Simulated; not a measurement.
# What other settings do to the phonons of BiB (model cell, started as zinc blende)

Which inputs matter for the phonons of BiB (model cell, started as zinc blende), and which break the run?

Calculated with an electronic-structure code; DFT PBEsol, scalar-relativistic, plane waves, PAW.

The structure was built from a prototype and need not be the compound's stable phase.

In doubt: the program warns that the response may not be converged on this k-mesh (step 2), which bears on the force constants and all frequencies.

### Step 1. Starting point

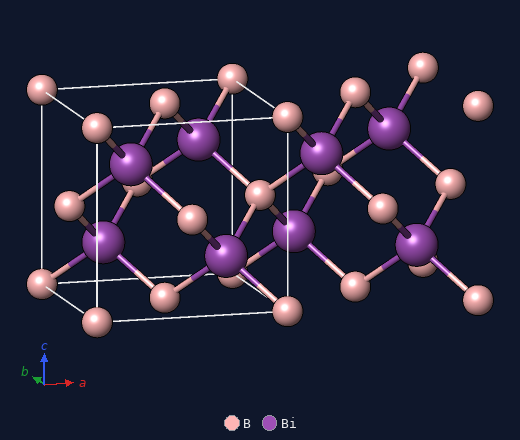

The cell as given, slightly off an axis (boron pink, bismuth purple). 2×1×1 cells are drawn. This picture shows the conventional cell, with its axes. Bonds to atoms that aren't drawn are left out. Some periodic images of atoms are drawn too.

Structure file:

```cif
data_structure
_symmetry_space_group_name_H-M 'F-43m'
_symmetry_Int_Tables_number 216
_cell_length_a 5.4567
_cell_length_b 5.4567
_cell_length_c 5.4567
_cell_angle_alpha 90.000
_cell_angle_beta 90.000
_cell_angle_gamma 90.000
_cell_volume 162.48
loop_
_atom_site_label
_atom_site_type_symbol
_atom_site_symmetry_multiplicity
_atom_site_Wyckoff_symbol
_atom_site_fract_x
_atom_site_fract_y
_atom_site_fract_z
_atom_site_occupancy
B1 B 4 a 0.00000 0.00000 0.00000 1
Bi1 Bi 4 d 0.25000 0.25000 0.75000 1
```

### Step 2. Modes at Γ

The cell comes from relaxations at this level that are not shown. The zone centre comes first: it holds the modes that light can see, as far as symmetry allows. The response to a homogeneous field gives the Born charges and the dielectric tensor, and its change with displacement the Raman tensors.

input.yaml reads:

```yaml
crystal:
  lattice:
    - [0.0, 2.7283509561, 2.7283509561]
    - [2.7283509561, 0.0, 2.7283509561]
    - [2.7283509561, 2.7283509561, 0.0]
  atoms:
    - { symbol: B, position: [0.0, 0.0, 0.0] }
    - { symbol: Bi, position: [0.25, 0.25, 0.25] }
kpoints:
  mp_grid: { grid: [20, 20, 20] }
hamiltonian:
  xc: pbesol
scf:
  occupations: { method: fixed }
output:
  eigenvalues: true
phonons:
  method: dfpt
  dielectric: true
  rigid_motions: translations
  raman: true
```

Started as:

```bash
$ dft run input.yaml --threads 4 --pin off --max-ram 7168MiB --backend cpu --events-out ev --progress --plain --runs-dir out
```

Numbers of over 12 decimals in the logs are rounded to 6 here.

Output:

```text
Engine: dft, x86_64-unknown-linux-gnu
Pseudopotentials: kind: paw
Pseudopotential: B, paw, valence charge 3, recommended cutoff 420 eV (normal), B.paw
Pseudopotential: Bi, paw, valence charge 15, recommended cutoff 420 eV (normal), Bi.paw
Functional definition: PBEsol
  exchange = pbesol_x
  correlation = pbesol_c
Crystal: 2 atoms, lattice volume = 40.619 Å³
Basis set: ecut = 420 eV, 821 PW (Γ), exchange–correlation on 54×54×54 points (8 copies of the dense FFT grid, shifted against one another)
Bands: 13, of which v1, the nominal top of the filled ones, is band 9 counted from 1 (8 counted from 0)
Symmetry: 24 space group operations
k-points: 1166 of 8000 (irreducible under 4 space group operations, time reversal used)
Non-local potential: B, projectors of the file, l = 0: 2, l = 1: 2, l = 2: 1
Non-local potential: Bi, projectors of the file, l = 0: 2, l = 1: 2, l = 2: 2, l = 3: 2
PAW form: soft (Blöchl's): semilocal exchange-correlation on the pseudo side does not see the compensation charge
PAW frozen core: B, regenerated for the run's functional, and the local potential with it (the file was generated under x = pbe(κ = 0.804, μ = 0.219515), c = pbe(β = 0.066725))
PAW frozen core: Bi, regenerated for the run's functional, and the local potential with it (the file was generated under x = pbe(κ = 0.804, μ = 0.219515), c = pbe(β = 0.066725))
PAW one-centre angular grid: B, 110 points (default); XC on 64 Gauss nodes
PAW one-centre angular grid: Bi, 590 points (default); XC on 64 Gauss nodes
Initial density: superposition of atomic densities (neutral atoms: chi_scale 0, normalization atom), corrected by the library's trained network
Initial wavefunctions: pseudopotential atomic-orbital guess
Functional: x = pbesol(κ = 0.804, μ = 0.123457), c = pbesol(β = 0.046)
SCF iter   1: F=—  HF=-12393.105503 eV  |F-HF|=—  |Δ(HF+E_count)|=         —  Δρ=6.50e-3  dr2=3.02e-2  ethr=1.77e-3  ⟨swp⟩=4.1  Hψ=69079  notcnv=0  defer=1815
preconditioner: auto → none  [insulator: Δε(μ)=0.435 eV  Ē_g=19.752 eV  n_scr=14 (ndim 8)  ℏωp=24.7 eV  f_vac=0.007  ε∞_Penn≈2.6]
SCF iter   2: F=—  HF=-12393.097618 eV  |F-HF|=—  |Δ(HF+E_count)|=   7.88e-3  Δρ=2.09e-3  dr2=3.02e-3  ethr=1.68e-4  ⟨swp⟩=2.1  Hψ=29196  notcnv=0  defer=2287
SCF iter   3: F=—  HF=-12393.096776 eV  |F-HF|=—  |Δ(HF+E_count)|=   8.42e-4  Δρ=6.08e-4  dr2=1.72e-4  ethr=1.68e-5  ⟨swp⟩=2.3  Hψ=22700  notcnv=0  defer=2308
SCF iter   4: F=—  HF=-12393.096851 eV  |F-HF|=—  |Δ(HF+E_count)|=   7.50e-5  Δρ=1.61e-4  dr2=9.92e-6  ethr=9.56e-7  ⟨swp⟩=2.2  Hψ=20419  notcnv=0  defer=2304
SCF iter   5: F=—  HF=-12393.096856 eV  |F-HF|=—  |Δ(HF+E_count)|=   5.35e-6  Δρ=2.07e-5  dr2=1.54e-7  ethr=5.51e-8  ⟨swp⟩=2.1  Hψ=19573  notcnv=0  defer=52
SCF iter   6: F=—  HF=-12393.096854 eV  |F-HF|=—  |Δ(HF+E_count)|=   2.04e-6  Δρ=3.84e-6  dr2=6.84e-9  ethr=8.58e-10  ⟨swp⟩=2.0  Hψ=25652  notcnv=0
SCF iter   7: F=-12393.096854 eV  HF=-12393.096854 eV  |F-HF|=2.00e-11  |Δ(HF+E_count)|=   1.22e-9  Δρ=4.51e-7  dr2=5.24e-11  ethr=1.00e-12  ⟨swp⟩=7.9  Hψ=109938  notcnv=0
SCF 1 converged in 7 iterations: F = -12393.096854 eV  dr2 = 5.24e-11
  greatest PAW one-centre occupation: 0.987 electrons in one spin orbital (limit 2), on the Bi atom at site 1 (counted from 0), in its partial waves of l = 2
NSCF: frozen V_eff on 1 k-points
DFPT response loops at Γ: preconditioner auto → none (the input reference at scf.mixing.eps_inf says where Resta's filter doesn't serve); β = 0.50; Broyden in place of MSR1
── the response to a field inside a basis, on 22×22×22 k-points: an SCF that follows is theirs, and a resumed run solves both again ──
Bands: 10, of which v1, the nominal top of the filled ones, is band 9 counted from 1 (8 counted from 0)
k-points: 1012
Initial density: handed on by an earlier stage of this run
Initial wavefunctions: pseudopotential atomic-orbital guess (no wavefunctions were taken with the density)
Eigensolver: Dense (1012 Hₖ)
SCF iter   1: F=—  HF=-12393.095517 eV  |F-HF|=—  |Δ(HF+E_count)|=         —  Δρ=8.94e-5  dr2=6.46e-7  ethr=1.00e-1
preconditioner: auto → none  [insulator: Δε(μ)=0.456 eV  Ē_g=17.313 eV  n_scr=14 (ndim 8)  ℏωp=24.7 eV  f_vac=0.002  ε∞_Penn≈3.0]
SCF iter   2: F=—  HF=-12393.095518 eV  |F-HF|=—  |Δ(HF+E_count)|=   7.19e-7  Δρ=4.23e-5  dr2=1.25e-7  ethr=3.59e-9
SCF iter   3: F=—  HF=-12393.095518 eV  |F-HF|=—  |Δ(HF+E_count)|=   2.81e-7  Δρ=7.70e-6  dr2=1.53e-8  ethr=6.96e-10
SCF iter   4: F=—  HF=-12393.095518 eV  |F-HF|=—  |Δ(HF+E_count)|=   3.95e-9  Δρ=1.61e-6  dr2=9.82e-10  ethr=8.51e-11
SCF iter   5: F=-12393.095518 eV  HF=-12393.095518 eV  |F-HF|=2.55e-11  |Δ(HF+E_count)|=  1.07e-10  Δρ=4.22e-7  dr2=3.46e-11  ethr=5.46e-12
SCF 1 converged in 5 iterations: F = -12393.095518 eV  dr2 = 3.46e-11
DFPT response loops at Γ: mixed as the last ones told, above
DFPT response loops at Γ: mixed as the last ones told, above
WARN: field response: ε∞ stands inside a basis, on 22×22×22 points; the force constants stand on the 20×20×20 k-mesh, whose period is 10.14 times the interband length at k = (0.0000, 0.0000, 0.0000), direct gap 0.441 eV, under 14: take them and everything formed from them as unconverged, and compare with a denser kpoints.mp_grid
SCF converged after 7 iterations
Free energy (F): -12393.096854 eV
Harris-Foulkes:  -12393.096854 eV  (|F-HF|=2.00e-11)
Internal energy: -12393.096854 eV  (E = F + TS)
E sigma→0 (E₀):  -12393.096854 eV
Fermi energy:    10.717318 eV
--- Per-component energies (eV) ---
  E_band       = -87.127278
  E_kinetic    = 348.711665
  E_local      = -1538.560512  (includes V_loc(G=0)·N_el)
  E_nonlocal   = 574.083969
  E_hartree    = 500.148826
  E_xc         = -179.771849
  E_vxc        = -179.363749  (∫ρ·V_xc dr)
  E_paw        = -10587.005273  (= ΣΔE_a)
  E_vpaw       = -292.295624  (= ΣTr[D̂ρ^β])
  E_aug_tail   = -0.000463  (compensation charges beyond the density's cutoff)
  E_ewald      = -1510.807681
  E_core_change = 0.104463  (= ΣΔE_core)
  E_smearing   = -0.000000  (= −TS)
  E_closure    = 0.000000  (closes the sum)
  Σ components = -12393.096854   (vs F -12393.096854, Δ=0.00e0)
--- Band table (eV; the first three rows and the last of 1166) ---
  k-point 0: bands = [... 5 lower, -3.5917, 10.7173, 10.7173, 10.7173, 11.1583, 13.5115, 13.5115, 13.5115]
  k-point 1: bands = [... 5 lower, -3.5588, 10.0515, 10.6459, 10.6459, 11.5662, 13.5908, 13.5974, 13.5974]
  k-point 2: bands = [... 5 lower, -3.4606, 9.0734, 10.4597, 10.4597, 11.8001, 13.8210, 13.8210, 13.8778]
  k-point 1165: bands = [... 5 lower, -0.4702, 3.1585, 6.0276, 6.4427, 14.0839, 14.5518, 15.8285, 16.7119]
--- Phonons (Γ-DFPT): 2 representative perturbations + reference, on 1166 of 8000 k-points (Σ response iterations 6) ---
  k mesh reduced under 4 symmetry operations, with k and −k counted as one. Each operation leaves every solved perturbation unchanged. A smaller set is not considered because the run solves the response to a homogeneous field
  ASR residual: 2.452e-4 → 0.000e0 eV/Å²; symmetrization residual: 1.056e-6 eV/Å²
  ASR residual per site (eV/Å²): 1.54e-5 2.45e-4
  Γ frequencies (cm⁻¹): 0.00 0.00 0.00 529.54 529.54 529.54
  ε∞ (high-frequency dielectric tensor):
       17.581025     0.000000    -0.000000
        0.000000    17.581025     0.000000
       -0.000000     0.000000    17.581025
  ε⁰ (static dielectric tensor: ions relaxed, cell fixed):
       18.170108     0.000000    -0.000000
        0.000000    18.170108     0.000000
       -0.000000     0.000000    18.170108
  ε⁰ − ε∞ (ionic part):
        0.589083     0.000000    -0.000000
        0.000000     0.589083    -0.000000
       -0.000000    -0.000000     0.589083
  softest optical mode at Γ: 529.54 cm⁻¹; the repairs (sum rule, projections) moved no ω² at Γ by more than (0.74 cm⁻¹)²
  Born effective charges Z* (e; rows j = field, columns β = displacement):
    site 0:
        -1.18387    0.00000    0.00000
        -0.00000   -1.18387   -0.00000
        -0.00000   -0.00000   -1.18387
    site 1:
         1.18387   -0.00000   -0.00000
         0.00000    1.18387    0.00000
         0.00000    0.00000    1.18387
  Z* charge neutrality: 2.986e-4 e pre-enforcement
  solved inside a basis spanned on kpoints, on 22×22×22 k-points transformed towards the longest dipole: ε∞ is read to err by 5.0e-2, Z* by 1.6e-2 e (field_mesh: kpoints solves on kpoints); Z* is corrected for what the basis lacks
  Raman tensors (in the event stream and the table raman_tensors.tsv): an entry may err by 2.8e-2 Å², one of the second-order susceptibility by 2.5e-1 pm/V (basis, points and sum rule); their sum over the sites missed zero by 2.222e-4 Å² ahead of its enforcement
  optical modes at Γ without the LO–TO term, one row a degenerate level:
      ω (cm⁻¹)  modes    IR ((D/Å)²/amu)  static Raman (Å⁴/amu)  depolarisation
        529.54      3             9.4378             65343.0268           0.750
  optical modes at Γ + LO–TO along q̂ = [1.0000, 0.0000, 0.0000]:
      ω (cm⁻¹)  modes    IR ((D/Å)²/amu)  static Raman (Å⁴/amu)  depolarisation
        529.54      2             6.2918             43562.0178           0.750
        538.34      1             3.1459             29795.6029           0.750
  optical modes at Γ + LO–TO along q̂ = [0.0000, 1.0000, 0.0000]:
      ω (cm⁻¹)  modes    IR ((D/Å)²/amu)  static Raman (Å⁴/amu)  depolarisation
        529.54      2             6.2918             43562.0178           0.750
        538.34      1             3.1459             29795.6029           0.750
  optical modes at Γ + LO–TO along q̂ = [0.0000, 0.0000, 1.0000]:
      ω (cm⁻¹)  modes    IR ((D/Å)²/amu)  static Raman (Å⁴/amu)  depolarisation
        529.54      2             6.2918             43562.0178           0.750
        538.34      1             3.1459             29795.6029           0.750
```

The job ended after 3.9 min (4 threads of Intel Xeon 6975P-C (Granite Rapids), shared host; peak memory 3.7 GiB; 15 min of CPU time).

This step gave:

```yaml
gap_on_the_k_mesh: 0.4409 eV
volume_per_atom: 20.31 Å³
sum_rule_residual_before_enforcement: 2.45e-4 eV/Å²
miss_of_the_charge_sum_rule: 2.99e-4 e
estimated_error_of_the_dielectric_tensor: 0.04983
estimated_error_of_the_born_charges: 0.01589 e
point_group: -43m
highest_optical_mode_at_the_zone_centre_no_lo_to_term: 529.5 cm⁻¹
lowest_optical_zone_centre_mode: 529.5 cm⁻¹
mean_high_frequency_dielectric_constant: 17.58
largest_born_charge_third_of_the_trace: -1.184 e
mean_static_dielectric_constant: 18.17
top_of_the_zone_centre_spectrum_with_the_field: 538.3 cm⁻¹
```

Without the LO-TO term. Patterns of degenerate modes are one choice out of their space. Modes at Γ, with each element's share of the kinetic energy:

```csv
mode,frequency (cm⁻¹),symmetry,B %,Bi %
1,0.0,acoustic,5,95
2,0.0,acoustic,5,95
3,0.0,acoustic,5,95
4,529.5,T2,95,5
5,529.5,T2,95,5
6,529.5,T2,95,5
```

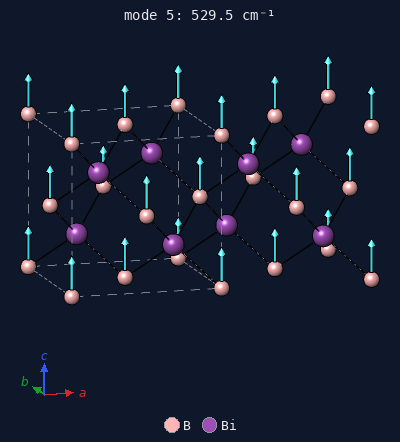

Displacement patterns of mode 5 at Γ; arrows are exaggerated. Bonds to atoms that aren't drawn are left out. 2×1×1 conventional cells are drawn. Some periodic images of atoms are drawn too.

Before it was imposed, the acoustic sum rule was missed by 2.5e-4 eV/Å² and the charge sum rule by 3.0e-4 e. Small misses are needed for a sound result but don't prove that mesh and cutoff are converged. The lowest optical mode is real, 530 cm⁻¹.

The log warns of the k mesh: “the force constants stand on the 20×20×20 k-mesh, whose period is 10.14 times the interband length at k = (0.0000, 0.0000, 0.0000), direct gap 0.441 eV, under 14: take them and everything formed from them as unconverged”.

### Step 3. Response at finite wavevector

Stability and thermal properties need the whole zone. Linear response on a 4×4×4 q mesh gives force constants as far as a supercell of that size would, and the tensors from the zone-centre run are typed in so that the long-range dipole term is interpolated apart.

input.yaml, the sections that differ from step 2:

```yaml
phonons:
  method: dfpt
  qmesh: [4, 4, 4]
  temperatures: { t_max: 1000, t_step: 50 }
  qpath:
    path:
      - [[0.0, 0.0, 0.0], [-0.5, -0.5, 0.0], [-0.375, -0.375, 0.25]]
      - [[-0.375, 0.0, 0.375], [0.0, 0.0, 0.0], [0.0, 0.0, 0.5], [-0.5, -0.25, 0.25], [-0.5, -0.5, 0.0]]
    npoints: 10
  non_analytic_term:
    high_frequency_dielectric_tensor: [[17.581, 0.0, 0.0], [0.0, 17.581, 0.0], [0.0, 0.0, 17.581]]
    born_effective_charges:
      - { species: B, tensor: [[-1.1839, 0.0, 0.0], [0.0, -1.1839, 0.0], [0.0, 0.0, -1.1839]] }
      - { species: Bi, tensor: [[1.1839, 0.0, 0.0], [0.0, 1.1839, 0.0], [0.0, 0.0, 1.1839]] }
    source: "zone-centre run at this cell"
# crystal, kpoints, hamiltonian, scf, output: as in step 2
```

Output:

```text
Warning: phonons: the dynamical matrix that this run interpolates holds no multipole term above the dipole-dipole one, and a site of this crystal is no centre of inversion, so its interpolated transverse optical and acoustic branches and sound speeds can stay off near Gamma, and the density of states and the thermodynamics with them. What a run solves at a wave vector of phonons.qpoints, Gamma apart, where the deck admits one, is free of this, and under fd what a larger phonons.supercell samples
[...]
Crystal: 2 atoms, lattice volume = 40.619 Å³
Basis set: ecut = 420 eV, 821 PW (Γ), exchange–correlation on 54×54×54 points (8 copies of the dense FFT grid, shifted against one another)
Bands: 13, of which v1, the nominal top of the filled ones, is band 9 counted from 1 (8 counted from 0)
Symmetry: 24 space group operations
k-points: 256 of 8000 (time reversal used)
[...]
SCF iter   1: F=—  HF=-12393.105526 eV  |F-HF|=—  |Δ(HF+E_count)|=         —  Δρ=6.51e-3  dr2=3.02e-2  ethr=1.77e-3  ⟨swp⟩=4.1  Hψ=15172  notcnv=0  defer=386
[...]
SCF iter   8: F=-12393.096854 eV  HF=-12393.096854 eV  |F-HF|=3.64e-12  |Δ(HF+E_count)|=  1.09e-11  Δρ=3.77e-8  dr2=3.23e-13  ethr=1.00e-12  ⟨swp⟩=8.6  Hψ=19315  notcnv=0
SCF 1 converged in 8 iterations: F = -12393.096854 eV  dr2 = 3.23e-13
[...]
NSCF: frozen V_eff on 256 k-points
[...]
DFPT response loops at q = (0, 0, 0) (fractional): preconditioner auto → none (the input reference at scf.mixing.eps_inf says where Resta's filter doesn't serve); β = 0.50; Broyden in place of MSR1
[...]
phonons.qmesh, q = [0.0000, 0.2500, -0.5000]: its response loops start from zero, take more passes and end by a threshold: the memory limit or budget leaves too little room for the subspace of the ground state's own states beside the solves, or none could be made (phonons.method)
[...]
SCF converged after 8 iterations
Free energy (F): -12393.096854 eV
[...]
Internal energy: -12393.096854 eV  (E = F + TS)
E sigma→0 (E₀):  -12393.096854 eV
Fermi energy:    10.717318 eV
[...]
--- Band table (eV; the first three rows and the last of 256) ---
  k-point 0: bands = [... 5 lower, -3.5917, 10.7173, 10.7173, 10.7173, 11.1583, 13.5115, 13.5115, 13.5115]
  k-point 1: bands = [... 5 lower, -3.5588, 10.0515, 10.6459, 10.6459, 11.5662, 13.5908, 13.5975, 13.5975]
  k-point 2: bands = [... 5 lower, -3.4606, 9.0734, 10.4597, 10.4597, 11.8001, 13.8210, 13.8210, 13.8778]
  k-point 255: bands = [... 5 lower, -0.4702, 3.1585, 6.0276, 6.4427, 14.0839, 14.5518, 15.8285, 16.7119]
--- Phonons (Γ-DFPT): 2 representative perturbations + reference (Σ response iterations 6) ---
  ASR residual: 2.531e-5 → 0.000e0 eV/Å²; symmetrization residual: 1.136e-6 eV/Å²
  ASR residual per site (eV/Å²): 5.47e-6 2.53e-5
  Γ frequencies (cm⁻¹): 0.00 0.00 0.00 529.54 529.54 529.54
--- Phonons (arbitrary-q DFPT): 8 irreducible q on the 4×4×4 mesh ---
  q = [0.0000, 0.0000, 0.0000] (star 1, of the zone-centre solve; hermiticity 2.14e-7, symmetrization 8.88e-13): -0.00 -0.00 0.00 529.54 529.54 529.54
  q = [0.0000, 0.0000, 0.2500] (star 8, 2 solved perturbations on 4200 of 8000 k-point pairs; hermiticity 1.32e-7, symmetrization 3.45e-13): 49.54 49.54 109.59 521.07 521.07 542.78
[...]
q = [0.0000, 0.2500, 0.2500] (star 6, 4 solved perturbations in 6840 linear systems a pass and spin channel, the states on 2210 of 8000 k-point pairs; hermiticity 2.82e-7, symmetrization 1.21e-13): 67.95 67.95 111.19 507.67 507.67 551.77
[...]
sum rule: each row above includes the acoustic sum rule's correction from the zone centre's row sums; it moved no ω² by more than (0.37 cm⁻¹)²
  mesh force constants: q→R imaginary residual 1.58e-18; ASR residual 2.531e-5 → 0.000e0 eV/Å²; symmetrization residual 3.553e-15 eV/Å²
  interpolated dispersion: 63 rows × 6 modes
  density of states and harmonic sums: on the 20×20×20 q-mesh, interpolated from the force constants of a 4×4×4 supercell (with the dipole–dipole term of supplied tensors)
  largest difference from the sums on the solved wave vectors: F 1.19e-2 eV, S 1.59e-5 and C_V 4.00e-6 eV/K
  zero-point energy: 0.114592 eV/cell   skipped modes (ω ≤ 0): 3   left out of the sums: 6.25e-5 of the cell's modes: C_V's classical limit lies that fraction below 3 k_B per atom; for a crystal, a wire or a layer, F and S can be off by more, and a phonons.interpolated_qmesh denser along its periods is the remedy for the sampling
```

Wall time 10 min (4 threads); peak memory 5.9 GiB.

This step gave:

```yaml
sum_rule_residual_before_enforcement: 2.53e-5 eV/Å²
lowest_frequency_on_the_path: 0 cm⁻¹
highest_frequency_on_the_path_or_at_a_solved_wavevector: 564.9 cm⁻¹
mean_frequency: 308.1 cm⁻¹
debye_temperature_second_moment: 695 K
logarithmic_mean_frequency: 218.5 cm⁻¹
lowest_mode_on_the_q_mesh_acoustic_modes_at_gamma_apart: 49.54 cm⁻¹
zero_point_energy_per_atom: 57.3 meV
heat_capacity_at_300_k: 19.85 J/(mol atoms K)
vibrational_entropy_at_300_k: 26.70 J/(mol atoms K)
edges_of_the_widest_gap_between_branches_on_path_and_mesh: 156.9, 489.5 cm⁻¹
```

Frequencies (cm⁻¹) solved at each irreducible wavevector; negative means imaginary. Frequencies by wavevector, by row:

```
q in reciprocal lattice units  star  mode 1  mode 2  mode 3  mode 4  mode 5  mode 6
                        0 0 0     1       0       0       0   529.5   529.5   529.5
                     0 0 0.25     8    49.5    49.5   109.6   521.1   521.1   542.8
                     0 0 -0.5     4    61.1    61.1   153.6   516.7   516.7   548.6
                  0 0.25 0.25     6      68      68   111.2   507.7   507.7   551.8
                  0 0.25 -0.5    24      78     102   137.2   498.6   502.8   548.4
                 0 0.25 -0.25    12    71.5   101.4   125.2   502.6     510   541.2
                  0 -0.5 -0.5     3    84.2    84.2   156.9   494.5   494.5   564.9
              0.25 -0.5 -0.25     6   100.1   115.7   130.1   494.4     495   543.9
```

Symmetry leaves 8 wavevectors to solve. The lowest mode among them, the acoustic zeros apart, lies at q = (0, 0, 0.25) and is real, 49.5 cm⁻¹.

(Continued in part 2 of 2.)

[Logs are printed without paths, hosts, clocks, repeated set-up lines and the standing remarks that a program may print on its own settings, such as how far it seeks lower states.]

[Hosts, paths, dates, database ids (printed as entryN), source tags and the programs' standing remarks are cut or masked in the printed files.]
